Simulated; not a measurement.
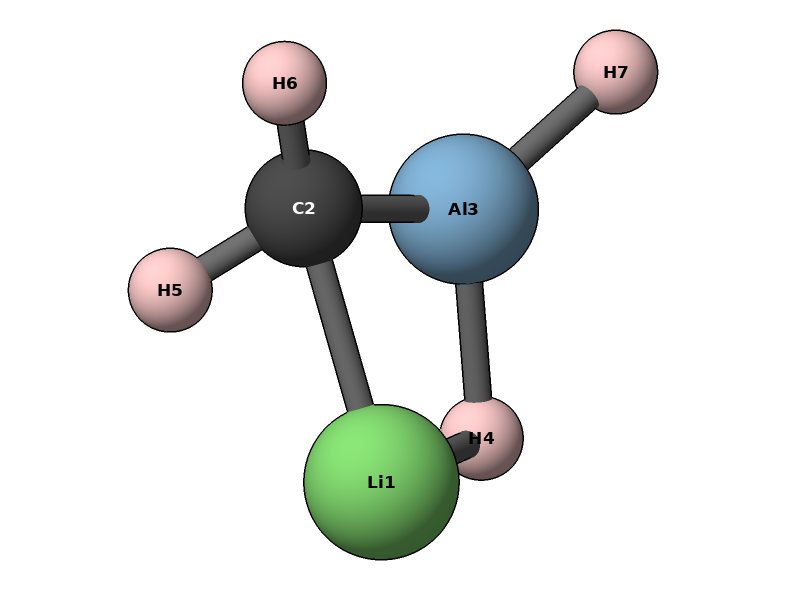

The questions are on Mulliken charges. The computed structure is the end point of a PBE0-D4/def2-TZVP optimisation. No frequency run is at hand to confirm it as a minimum. Properties computed with RKS PBE0-D4/def2-TZVP.

Question: Which atom carries the highest charge (most positive or least negative)?

Answer: Li1 (0.70 e).

Question: And the lowest?

Answer: C2 (−0.87 e).

List the Mulliken charges.

```tsv
atom	value (e)
Li1	0.70
C2	−0.87
Al3	0.26
H4	−0.24
H5	0.12
H6	0.14
H7	−0.11
```

Mulliken values depend strongly on the basis set and can even reverse the polarity of a bond.

The PBE0-D4/def2-TZVP run behind this (7 atoms in its input) took 9.5 s of wall time on 2 threads of Arm Neoverse V1. The host was shared, and the program was a development build.
